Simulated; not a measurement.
# Band gap in an electric field: 1T-MgCl₂ five layers, AA

Runs of 1T-MgCl₂ five layers, AA, by PBE; each point is a run of its own.

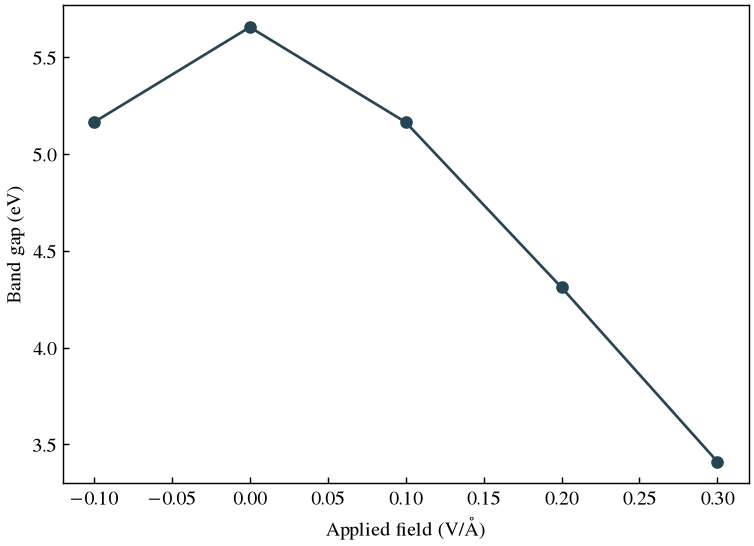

Without a field the gap is 5.66 eV; at 0.3 V/Å it is 3.41 eV.

| Applied field (V/Å) | Band gap (eV) |
| --- | --- |
| −0.1 | 5.16 |
| 0 | 5.66 |
| 0.1 | 5.16 |
| 0.2 | 4.31 |
| 0.3 | 3.41 |

Values given without a source come from calculations.

Wall times in the study that this comes from, which may hold more runs than are used here (PBE-D3(BJ), MgCl2, 15 atoms, k-mesh 18×18×1, cutoff 420 eV), all on 4 threads of Arm Neoverse V2, shared host:

| run | runs | wall time |
| --- | --- | --- |
| SCF, bands and DOS | 1 | 68 s |
| SCF and bands | 4 | 71 to 76 s each |
